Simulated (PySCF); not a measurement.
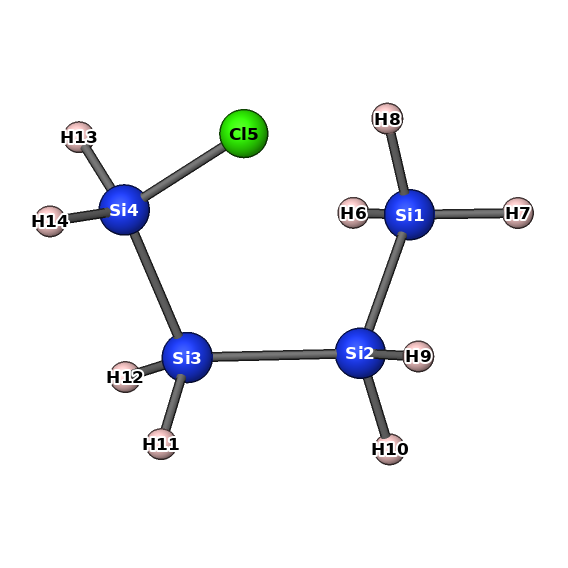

The questions are on isotropic NMR shieldings of the H atoms. Computed geometry: GFN2-xTB optimisation. No frequency run is at hand to confirm it as a minimum. Properties computed with GIAO PBE0/pcSseg-1 NMR shielding, non-relativistic, gas phase (PySCF 2.14.0).

Give the isotropic NMR shieldings of the H atoms atom by atom.

| atom | σ (ppm) |
| --- | --- |
| H6 | 28.20 |
| H7 | 28.07 |
| H8 | 28.03 |
| H9 | 28.11 |
| H10 | 28.14 |
| H11 | 27.97 |
| H12 | 28.30 |
| H13 | 26.36 |
| H14 | 26.26 |

The geometry is semi-empirical. Around Si such bond lengths and angles can be off by a tenth of an ångström or more and by several degrees, and values that hang on the shape move with them.

Cost: the PBE0/pcSseg-1 NMR shielding run behind this (14 atoms in its input) took 18 s (wall time) on one thread of Arm Neoverse V1, with a peak memory of 0.8 GiB. The host was shared with other jobs, which can slow a run.
